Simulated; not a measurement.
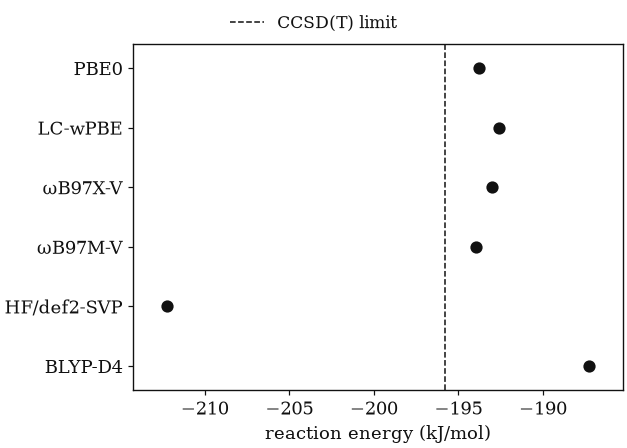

Electronic reaction energy of GaN₂H₅ ([NH2][GaH][NH2]) + CH₃Br (CBr) → GaN₂H₄Br ([NH2][Ga]([NH2])[Br]) + CH₄ (C) (SMILES in brackets) at several levels (functionals in def2-TZVPP unless a basis is named), isolated molecules at PBE0-D4 triple-zeta geometries, minima by their frequencies, no zero-point or thermal terms. The line is frozen-core CCSD(T) at the basis limit (MP2 extrapolated from triple and quadruple zeta, plus CCSD(T) less MP2 in a smaller set). No dispersion term is added to PBE0 and LC-wPBE. The distance of HF/def2-SVP to the limit includes basis error.

Question: What range do the values span, the line included?

Answer: From −212.2 kJ/mol (HF/def2-SVP) to −187.3 kJ/mol (BLYP-D4).

Question: What do zero-point energy and temperature add?

Answer: Zero-point change 6.2 kJ/mol; at 298.15 K and 1 bar the CCSD(T) limit plus thermal terms gives an enthalpy of reaction of −188.0 and a free energy of −179.3 kJ/mol (harmonic PBE0-D4 modes, ideal gas).

Caveats: no scalar relativity up to krypton; outer-core shells are correlated without core-valence functions, which makes the correlated values less sure.
